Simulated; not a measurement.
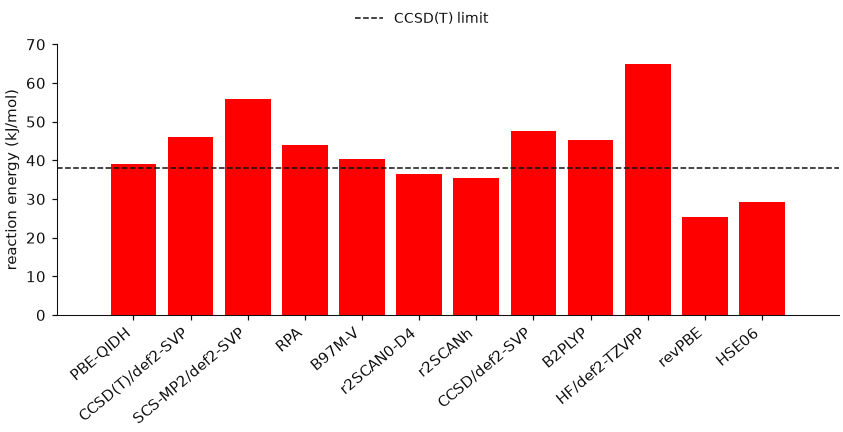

Electronic reaction energy of BGeH₄OF (FB[O][GeH3]) → BGeH₄OF (O[B](F)[GeH3]) (SMILES in brackets) at several levels (functionals in def2-TZVPP unless a basis is named), isolated molecules at PBE0-D4 triple-zeta geometries, minima by their frequencies, no zero-point or thermal terms. The line is frozen-core CCSD(T) at the basis limit (MP2 extrapolated from triple and quadruple zeta, plus CCSD(T) less MP2 in a smaller set). PBE-QIDH, RPA and B2PLYP hold a correlation term that converges slowly with the basis, so part of the distance to the limit is basis error. No dispersion term is added to PBE-QIDH, r2SCANh, B2PLYP, revPBE and HSE06. The distance of CCSD(T)/def2-SVP, SCS-MP2/def2-SVP and CCSD/def2-SVP to the limit includes basis error. The limit lies 4.3 kJ/mol from CCSD(T)/def2-TZVPP, so the line itself is uncertain by a part of that.

### What do zero-point energy and temperature add?

Zero-point change 3.4 kJ/mol; at 298.15 K and 1 bar the CCSD(T) limit plus thermal terms gives an enthalpy of reaction of 41.4 and a free energy of 41.6 kJ/mol (harmonic PBE0-D4 modes, ideal gas).

### What range do the values span, the line included?

From 25.5 kJ/mol (revPBE) to 64.8 kJ/mol (HF/def2-TZVPP).

Note: no scalar relativity up to krypton; outer-core shells are correlated without core-valence functions, which makes the correlated values less sure; one conformer of each flexible molecule.
